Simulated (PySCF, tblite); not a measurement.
# C₄H₃FSe: bond homolysis

Wanted: bond homolysis for C₄H₃FSe (`Fc1cc[se]c1`).

Programs: tblite 0.8.0 and PySCF 2.14.0, with routines of our own; each step states its level. All values are computed. Atoms count from 0.

### 1 The system as given

9 atoms, charge 0, multiplicity 1; geometry from: start built from the parent or by distance geometry.

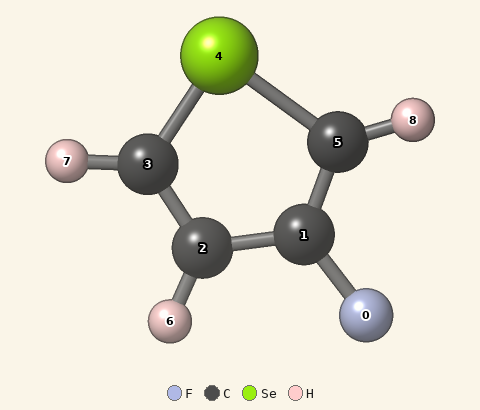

The starting geometry (fluorine light blue, carbon dark grey, selenium green, hydrogen pink).

### 2 Optimising the geometry with GFN2-xTB

Job settings and geometry (Å):

```
{"job": {"kind": "relax", "xc": "GFN2-xTB", "basis": "xTB"}, "charge": 0, "multiplicity": 1}
F     -1.637900    -1.585200    -0.012600
C     -0.772600    -0.506300    -0.032500
C      0.596600    -0.722000     0.042300
C      1.361500     0.399700     0.011900
Se     0.424900     1.894700    -0.029700
C     -1.203900     0.760000    -0.068900
H      1.016100    -1.729200     0.071500
H      2.453700     0.417100     0.071300
H     -2.211300     1.083100    -0.103600
```

Launch:

```bash
$ OMP_NUM_THREADS=1 python redox_run.py task.json out
```

The driver reads the jobs from task.json and runs them one after another.

The log of the run:

```text
step      E/eV     max force
  0    -488.44894    2.991
  1    -488.66060    1.564
  2    -488.72093    0.793
  3    -488.75227    0.467
  4    -488.76039    0.250
  5    -488.76619    0.225
  6    -488.76827    0.142
  7    -488.76982    0.105
  8    -488.77085    0.104
  9    -488.77190    0.079
 10    -488.77234    0.051
 11    -488.77243    0.029
 12    -488.77245    0.014
 13    -488.77247    0.011
 14    -488.77247    0.006
```

The steps of the relaxation:

```tsv
step	energy from step 0 (eV)	largest force (eV/Å)
0	0.0000	2.9913
1	-0.2117	1.5641
2	-0.2720	0.7931
3	-0.3033	0.4668
4	-0.3114	0.2505
5	-0.3173	0.2246
6	-0.3193	0.1416
7	-0.3209	0.1047
8	-0.3219	0.1036
9	-0.3230	0.0786
10	-0.3234	0.0506
11	-0.3235	0.0285
12	-0.3235	0.0136
13	-0.3235	0.0114
14	-0.3235	0.0057
```

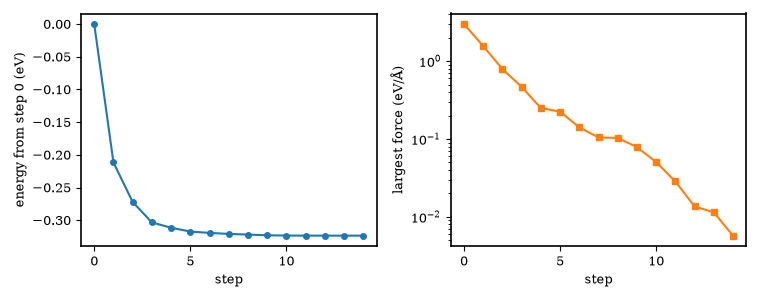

Energy and force, step by step.

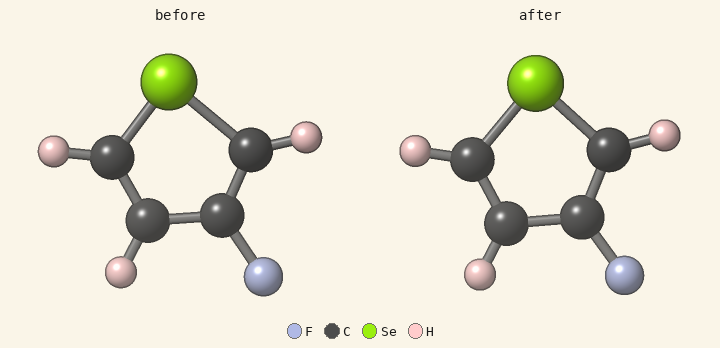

The geometry before (left) and after (right).

Distances of close pairs at the start and the end, largest changes first:

```tsv
bond	before (Å)	after (Å)	change (Å)
Se4–C5	1.985	1.847	-0.138
C3–Se4	1.765	1.853	+0.089
F0–C1	1.383	1.343	-0.040
C1–C2	1.388	1.416	+0.028
C1–C5	1.338	1.358	+0.020
C3–H7	1.094	1.075	-0.019
C2–H6	1.091	1.076	-0.016
C5–H8	1.059	1.074	+0.015
```

The end geometry stands in the next job.

### 3 Infrared spectrum with GFN2-xTB

Job settings and geometry (Å):

```
{"job": {"kind": "ir", "xc": "GFN2-xTB", "basis": "xTB"}, "charge": 0, "multiplicity": 1}
F     -1.646294    -1.544097    -0.020843
C     -0.767533    -0.528316    -0.018015
C      0.627352    -0.766644     0.033884
C      1.362457     0.372777     0.030295
Se     0.307357     1.894483    -0.043266
C     -1.159174     0.771141    -0.063298
H      1.038555    -1.759774     0.071792
H      2.434246     0.441617     0.064338
H     -2.169843     1.130801    -0.105245
```

The log of the run:

```text
mode    cm-1     km/mol
  1     236.4      1.26
  2     344.7      3.30
  3     370.1      4.33
  4     400.0      7.54
  5     558.5      0.76
  6     568.1     17.31
  7     717.1     14.74
  8     718.6      3.71
  9     737.2     32.76
 10     755.7     23.01
 11     833.1      7.11
 12     946.7     31.61
 13    1061.9     16.31
 14    1084.1     49.31
 15    1168.1     43.64
 16    1371.1     88.80
 17    1443.9     12.14
 18    1554.1     78.31
 19    3122.1      2.69
 20    3135.0      7.21
 21    3140.2      2.69
ZPE 145.146  H(298)-E 161.612  G(298)-E 66.589 kJ/mol  S 318.71 J/(mol K)
```

Which atoms move in the most intense modes:

```tsv
cm⁻¹	km/mol	atoms
568	17.3	C3 29 %, C2 25 %, F0 23 %
737	32.8	H7 73 %
756	23.0	C5 68 %, H8 19 %
947	31.6	C2 33 %, C5 20 %, H7 19 %, F0 13 %
1084	49.3	H8 33 %, H7 22 %, H6 16 %, C5 15 %
1168	43.6	H6 38 %, H7 24 %, C1 15 %, C3 12 %
1371	88.8	C1 52 %, C2 23 %
1554	78.3	C1 38 %, C5 22 %, C2 21 %, C3 13 %
```

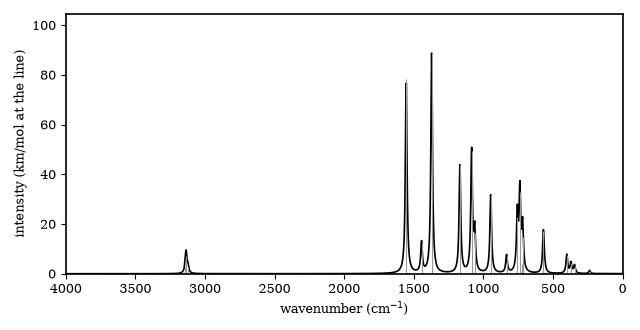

The infrared spectrum from these modes, unscaled. Lines are broadened to a width of 14 cm⁻¹ (Lorentzian).

### 4 Relaxing the molecule at PBE0-D3(BJ)/def2-SVP

The job, as its differences from that of step 3:

```diff
@@ -1,2 +1,2 @@
-{"job": {"kind": "ir", "xc": "GFN2-xTB", "basis": "xTB"}, "charge": 0, "multiplicity": 1}
+{"job": {"xc": "PBE0", "basis": "def2-SVP", "d3": "d3bj", "grid": 1, "kind": "geom"}, "charge": 0, "multiplicity": 1}
 F     -1.646294    -1.544097    -0.020843
```

The log of the run:

```text
step   0  E = -2654.56087044  max force = 0.013696
step   1  E = -2654.56173135  max force = 0.002235
step   2  E = -2654.56175081  max force = 0.000474
step   3  E = -2654.56175435  max force = 0.000355
optimisation converged
```

It took 24 s on 1 thread of Intel Xeon Platinum 8375C at 2.90GHz, shared host.

Relaxation path:

```tsv
step	energy from step 0 (eV)	largest force component (eV/Å)
0	0.0000	0.7043
1	-0.0234	0.1149
2	-0.0240	0.0244
3	-0.0241	0.0183
```

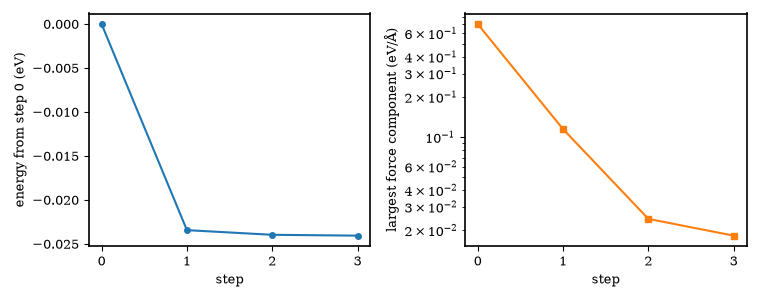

Energy and largest force along the relaxation.

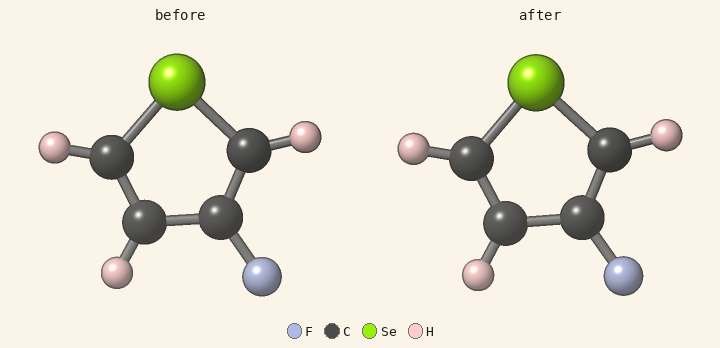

The geometry before (left) and after (right).

Distances of close pairs at the start and the end, largest changes first:

```tsv
bond	before (Å)	after (Å)	change (Å)
C2–H6	1.076	1.091	+0.015
C3–H7	1.075	1.089	+0.014
C5–H8	1.074	1.088	+0.014
F0–C1	1.343	1.329	-0.014
C1–C2	1.416	1.427	+0.011
C2–C3	1.356	1.364	+0.008
Se4–C5	1.847	1.853	+0.006
C1–C5	1.358	1.364	+0.006
```

The next job starts from the end point, and lists it.

```tsv
at the end point	value
point group (found at 0.08 Å tolerance)	Cs
rotational constants (GHz, main isotopes)	6.505, 1.665, 1.326
dipole moment (D)	1.28
```

### 5 Single point (C4H3FSe): M06-2X/def2-TZVP

Geometry: PBE0-D3(BJ)/def2-SVP.

Job settings and geometry (Å):

```
{"job": {"kind": "sp", "xc": "M06-2X", "basis": "def2-TZVP", "grid": 3}, "charge": 0, "multiplicity": 1}
F     -1.661187    -1.520366    -0.042558
C     -0.785168    -0.520757    -0.026042
C      0.616447    -0.779636     0.037762
C      1.374902     0.354222     0.044109
Se     0.333264     1.887148    -0.032916
C     -1.159421     0.789701    -0.070777
H      1.022499    -1.791330     0.076677
H      2.461145     0.419584     0.086102
H     -2.175525     1.175028    -0.120752
```

The log of the run:

```text
coarse grid: 40768 points
cycle   1  E = -2655.5808332142  dE =  3.812e-01  |g| = 4.740e-01  |ddm| = 2.866e+00
cycle   2  E = -2655.5922184108  dE = -1.139e-02  |g| = 4.563e-01  |ddm| = 6.322e-01
cycle   3  E = -2655.6213311815  dE = -2.911e-02  |g| = 5.911e-02  |ddm| = 3.182e-01
cycle   4  E = -2655.6218412229  dE = -5.100e-04  |g| = 2.330e-02  |ddm| = 5.265e-02
cycle   5  E = -2655.6219212119  dE = -7.999e-05  |g| = 8.262e-03  |ddm| = 2.200e-02
cycle   6  E = -2655.6219380468  dE = -1.683e-05  |g| = 1.674e-03  |ddm| = 8.192e-03
cycle   7  E = -2655.6219388481  dE = -8.013e-07  |g| = 8.473e-04  |ddm| = 2.554e-03
final grid: 120584 points
cycle   8  E = -2655.6220236605  dE = -7.419e-06  |g| = 2.195e-03  |ddm| = 1.801e-02
cycle   9  E = -2655.6220232176  dE =  4.429e-07  |g| = 2.601e-03  |ddm| = 4.963e-03
cycle  10  E = -2655.6220248071  dE = -1.589e-06  |g| = 3.417e-04  |ddm| = 2.409e-03
cycle  11  E = -2655.6220248303  dE = -2.318e-08  |g| = 1.841e-04  |ddm| = 3.730e-04
cycle  12  E = -2655.6220248386  dE = -8.261e-09  |g| = 5.299e-05  |ddm| = 1.980e-04
converged SCF energy = -2655.6220248386
```

Wall time 30 s (1 thread of Intel Xeon Platinum 8375C at 2.90GHz, shared host); peak memory 0.73 GiB.

Orbitals, density, ELF and potential are computed afterwards from the orbital file.

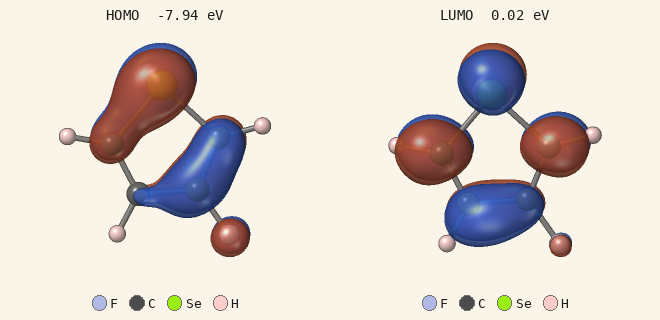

M06-2X/def2-TZVP orbitals near the gap, drawn at the value that encloses 70 % of each; the two colours are the two signs.

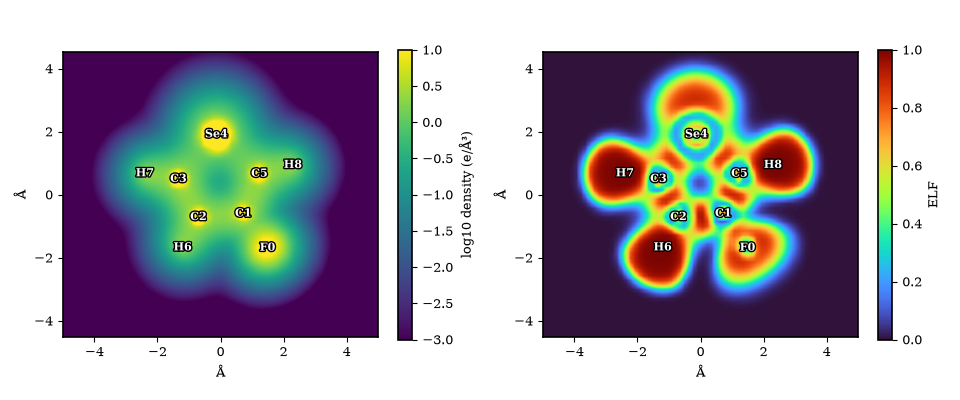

Density (left) and ELF (right) in a plane through or near 9 of the atoms.

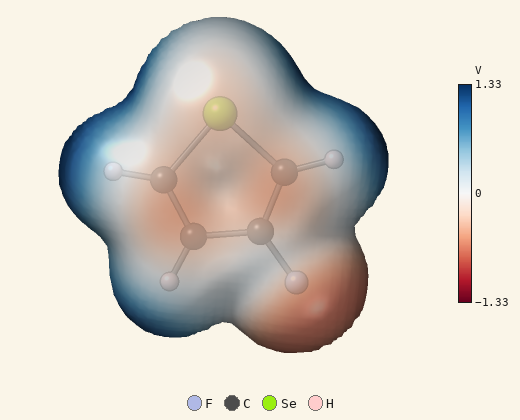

Electrostatic potential on the surface of density 0.002 e/bohr³; red is low, blue high. It runs from -0.71 V near F0 to 1.33 V near H7.

### 6 Optimising the geometry with GFN2-xTB

This step treats C4H2FSe radical, labelled `Fc1[c][se]cc1` (the label fixes atoms and charge, not where charge and spin sit).

Job settings and geometry (Å):

```
{"job": {"kind": "relax", "xc": "GFN2-xTB", "basis": "xTB"}, "charge": 0, "multiplicity": 2}
F     -1.644900    -1.526500    -0.047800
C     -0.795900    -0.512100    -0.049100
C      0.633900    -0.787200     0.041000
C      1.372400     0.368800     0.023500
Se     0.330000     1.883300    -0.021600
C     -1.170400     0.788000    -0.079600
H      1.022900    -1.785500     0.065700
H      2.472600     0.428600     0.091100
```

The log of the run:

```text
step      E/eV     max force
  0    -471.97094    1.530
  1    -472.02536    0.725
  2    -472.04438    0.475
  3    -472.05777    0.379
  4    -472.06051    0.164
  5    -472.06162    0.064
  6    -472.06179    0.037
  7    -472.06185    0.026
  8    -472.06191    0.021
  9    -472.06195    0.018
 10    -472.06197    0.011
 11    -472.06198    0.007
```

Step by step:

```tsv
step	energy from step 0 (eV)	largest force (eV/Å)
0	0.0000	1.5296
1	-0.0544	0.7250
2	-0.0734	0.4747
3	-0.0868	0.3787
4	-0.0896	0.1635
5	-0.0907	0.0640
6	-0.0908	0.0366
7	-0.0909	0.0257
8	-0.0910	0.0206
9	-0.0910	0.0184
10	-0.0910	0.0112
11	-0.0910	0.0073
```

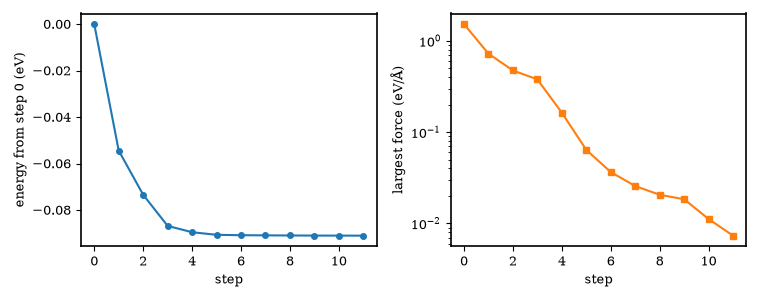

Energy and largest force along the relaxation.

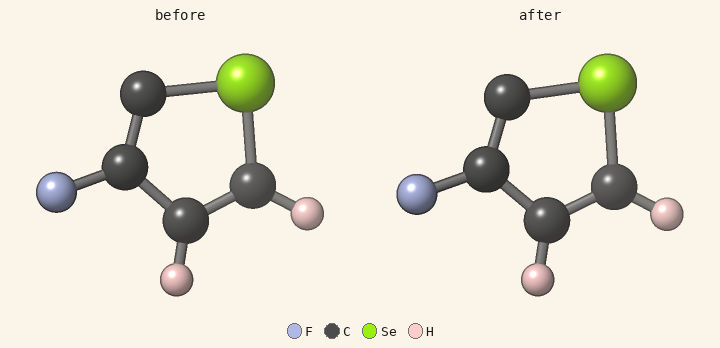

The geometry before (left) and after (right).

Distances of close pairs at the start and the end, largest changes first:

```tsv
bond	before (Å)	after (Å)	change (Å)
C1–C2	1.459	1.428	-0.031
C3–H7	1.104	1.075	-0.029
Se4–C5	1.859	1.836	-0.022
C3–Se4	1.839	1.861	+0.022
C2–C3	1.372	1.356	-0.015
F0–C1	1.323	1.336	+0.013
C1–C5	1.353	1.345	-0.008
C2–H6	1.072	1.077	+0.005
```

The next job starts from the end point, and lists it.

### 7 Infrared spectrum with GFN2-xTB

Job settings and geometry (Å):

```
{"job": {"kind": "ir", "xc": "GFN2-xTB", "basis": "xTB"}, "charge": 0, "multiplicity": 2}
F     -1.650982    -1.548759    -0.053285
C     -0.787627    -0.529848    -0.036079
C      0.619086    -0.765718     0.028187
C      1.368747     0.364726     0.040787
Se     0.333091     1.909053    -0.031540
C     -1.110879     0.775602    -0.074475
H      1.008252    -1.769016     0.063936
H      2.440907     0.421350     0.085696
```

The log of the run:

```text
mode    cm-1     km/mol
  1     185.6      0.47
  2     330.5      4.90
  3     338.2      0.45
  4     385.7     10.29
  5     474.9      0.66
  6     545.6     13.87
  7     697.0      4.47
  8     722.4     30.50
  9     762.9     31.87
 10     785.0     21.49
 11     943.8     59.93
 12    1062.7      7.34
 13    1152.4     61.07
 14    1285.8     94.51
 15    1444.4     20.13
 16    1572.3     84.61
 17    3109.6      1.03
 18    3124.9      3.58
ZPE 113.189  H(298)-E 129.952  G(298)-E 32.477 kJ/mol  S 326.93 J/(mol K)
```

The strongest bands and the atoms that carry them (share of the mass-weighted mode):

```tsv
cm⁻¹	km/mol	atoms
722	30.5	H7 71 %
763	31.9	C5 82 %
785	21.5	H6 70 %, C2 14 %, H7 13 %
944	59.9	C2 25 %, C5 25 %, H7 20 %, F0 20 %
1152	61.1	H6 34 %, H7 23 %, C1 21 %, C3 10 %
1286	94.5	C1 48 %, C2 29 %
1444	20.1	C3 34 %, C2 34 %, C1 17 %, C5 10 %
1572	84.6	C1 43 %, C5 25 %, C2 18 %
```

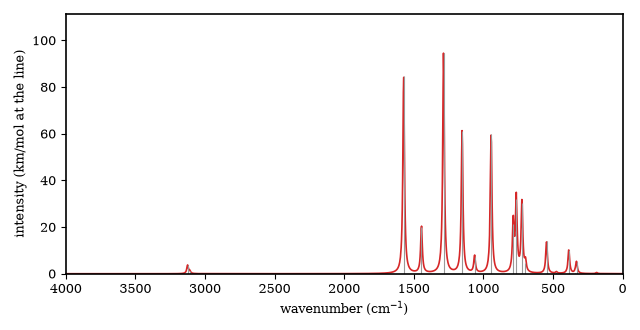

The infrared spectrum from these modes, unscaled. Lines are broadened to a width of 14 cm⁻¹ (Lorentzian).

### 8 Optimising the geometry at PBE0-D3(BJ)/def2-SVP

This step treats C4H2FSe radical, labelled `Fc1[c][se]cc1` (the label fixes atoms and charge, not where charge and spin sit).

The job, as its differences from that of step 7:

```diff
@@ -1,2 +1,2 @@
-{"job": {"kind": "ir", "xc": "GFN2-xTB", "basis": "xTB"}, "charge": 0, "multiplicity": 2}
+{"job": {"xc": "PBE0", "basis": "def2-SVP", "d3": "d3bj", "grid": 1, "kind": "geom"}, "charge": 0, "multiplicity": 2}
 F     -1.650982    -1.548759    -0.053285
```

The log of the run:

```text
step   0  E = -2653.86381373  max force = 0.016419
step   1  E = -2653.86451997  max force = 0.003033
step   2  E = -2653.86453560  max force = 0.000356
step   3  E = -2653.86453853  max force = 0.000672
step   4  E = -2653.86451148  max force = 0.002993
step   5  E = -2653.86453295  max force = 0.001504
step   6  E = -2653.86454061  max force = 0.000408
optimisation converged
```

Wall time 62 s (1 thread of Intel Xeon Platinum 8375C at 2.90GHz, shared host).

Step by step:

```tsv
step	energy from step 0 (eV)	largest force component (eV/Å)
0	0.0000	0.8443
1	-0.0192	0.1560
2	-0.0196	0.0183
3	-0.0197	0.0346
4	-0.0190	0.1539
5	-0.0196	0.0773
6	-0.0198	0.0210
```

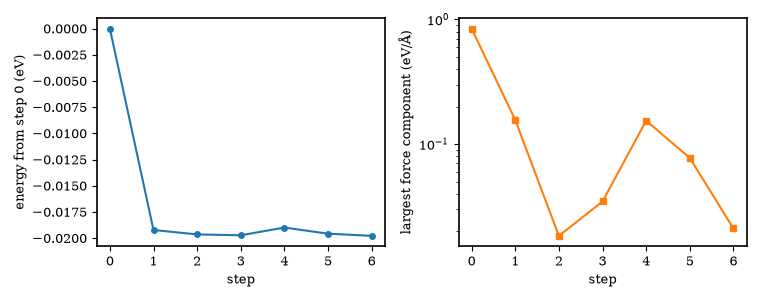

Energy and force, step by step.

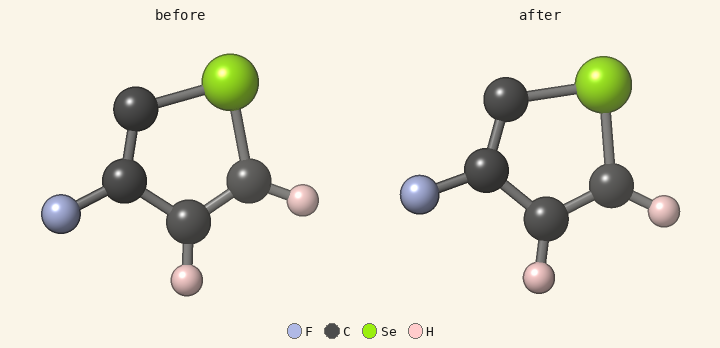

The geometry before (left) and after (right).

Close pairs (by a distance rule), those that changed most:

```tsv
bond	before (Å)	after (Å)	change (Å)
C2–H6	1.077	1.092	+0.016
C3–H7	1.075	1.090	+0.016
F0–C1	1.336	1.324	-0.012
C1–C5	1.345	1.356	+0.011
C3–Se4	1.861	1.868	+0.008
C2–C3	1.356	1.364	+0.007
C1–C2	1.428	1.434	+0.006
Se4–C5	1.836	1.840	+0.003
```

The end geometry stands in the next job.

```tsv
at the end point	value
point group (found at 0.08 Å tolerance)	Cs
rotational constants (GHz, main isotopes)	7.002, 1.635, 1.325
dipole moment (D)	2.00
⟨S²⟩	0.767
```

### 9 Single point (C4H2FSe radical, Fc1[c][se]cc1): M06-2X/def2-TZVP

Geometry: PBE0-D3(BJ)/def2-SVP.

Job settings and geometry (Å):

```
{"job": {"kind": "sp", "xc": "M06-2X", "basis": "def2-TZVP", "grid": 3}, "charge": 0, "multiplicity": 2}
F     -1.811559    -1.299728    -0.130820
C     -0.834428    -0.407655    -0.087721
C      0.534567    -0.805844     0.061510
C      1.420734     0.230442     0.093063
Se     0.577176     1.889434    -0.070924
C     -0.992894     0.936432    -0.175527
H      0.821116    -1.857145     0.140129
H      2.504593     0.170864     0.194252
```

The log of the run:

```text
coarse grid: 38296 points
cycle   1  E = -2654.8738862579  dE =  4.075e-01  |g| = 3.396e-01  |ddm| = 1.999e+00
cycle   2  E = -2654.8891174588  dE = -1.523e-02  |g| = 3.381e-01  |ddm| = 4.762e-01
cycle   3  E = -2654.9226405729  dE = -3.352e-02  |g| = 5.637e-02  |ddm| = 2.234e-01
cycle   4  E = -2654.9242042340  dE = -1.564e-03  |g| = 2.968e-02  |ddm| = 6.826e-02
cycle   5  E = -2654.9247453036  dE = -5.411e-04  |g| = 1.377e-02  |ddm| = 3.306e-02
cycle   6  E = -2654.9249223466  dE = -1.770e-04  |g| = 6.039e-03  |ddm| = 1.965e-02
cycle   7  E = -2654.9249738943  dE = -5.155e-05  |g| = 2.877e-03  |ddm| = 1.060e-02
cycle   8  E = -2654.9249916520  dE = -1.776e-05  |g| = 1.506e-03  |ddm| = 6.185e-03
cycle   9  E = -2654.9249997529  dE = -8.101e-06  |g| = 8.385e-04  |ddm| = 4.796e-03
final grid: 110776 points
cycle  10  E = -2654.9250828582  dE = -8.696e-06  |g| = 1.119e-03  |ddm| = 1.181e-02
cycle  11  E = -2654.9250838482  dE = -9.900e-07  |g| = 1.063e-03  |ddm| = 2.008e-03
cycle  12  E = -2654.9250844286  dE = -5.805e-07  |g| = 3.669e-04  |ddm| = 8.466e-04
cycle  13  E = -2654.9250849048  dE = -4.761e-07  |g| = 2.696e-04  |ddm| = 1.014e-03
cycle  14  E = -2654.9250851761  dE = -2.713e-07  |g| = 1.761e-04  |ddm| = 8.077e-04
cycle  15  E = -2654.9250853755  dE = -1.994e-07  |g| = 9.196e-05  |ddm| = 9.907e-04
cycle  16  E = -2654.9250854219  dE = -4.646e-08  |g| = 5.101e-05  |ddm| = 4.578e-04
cycle  17  E = -2654.9250854379  dE = -1.599e-08  |g| = 3.821e-05  |ddm| = 2.325e-04
cycle  18  E = -2654.9250854468  dE = -8.915e-09  |g| = 2.076e-05  |ddm| = 2.011e-04
converged SCF energy = -2654.9250854468
```

Run time: 58 s. Hardware: 1 thread of Intel Xeon Platinum 8375C at 2.90GHz, shared host; peak memory 0.85 GiB.

[end of part 1 of 3]
